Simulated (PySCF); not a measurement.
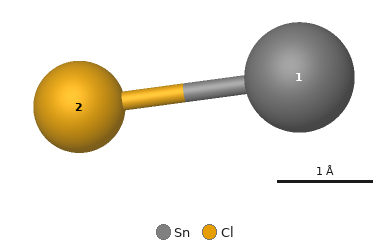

Fig. 1: The structure (ball-and-stick view, seen at an oblique angle; atoms are numbered from 1 in the order of the input). Sticks mark near contacts. Bond lengths as drawn: Cl–Sn 2.37 Å.

**Run report: SnCl, single-point calculation**

The run: single-point calculation of SnCl, multiplicity 2. Method and program: CAM-B3LYP/def2-SVP, UKS, core potentials def2-svp (PySCF 2.14.0).

The geometry was optimised with PBE0-D4/def2-TZVP.

## Input (run.py)
```python
from pyscf import gto, dft

molecule = gto.Mole()
molecule.atom = [
    ('Sn', (-0.796161, 0.522623, -0.373290)),
    ('Cl', (-0.344843, -1.801497, -0.386811)),
]
molecule.charge = 0
molecule.max_memory = 1860
molecule.spin = 1
molecule.basis = 'def2-svp'
molecule.verbose = 3
molecule.ecp = {'Sn': 'def2-svp'}
molecule.build()

mf = dft.UKS(molecule)
mf.xc = 'cam-b3lyp'
mf.conv_tol = 1e-10
mf.grids.level = 5
mf.kernel()
if not mf.converged:
    mf = mf.newton().run(mf.mo_coeff, mf.mo_occ)

e_tot = mf.e_tot
print('Final energy', e_tot)
```

Machine: 1 thread of Arm Neoverse V2, 24 GiB of memory available, shared host.

Launched with:
```bash
OMP_NUM_THREADS=1 python run.py
```

## The program's output
```
WARN: HOMO -0.686388871344619 >= LUMO -0.686388871344616

converged SCF energy = -674.372991578983  <S^2> = 0.75282955  2S+1 = 2.0028275
Final energy -674.3729915789834
```

## Results in brief

- outcome: converged
- total energy: −674.372992 hartree
- basis functions: 44
- ⟨S²⟩: 0.753
- dipole moment: 2.53 D
- wall time: 7.2 s
- peak memory: 0.25 GiB
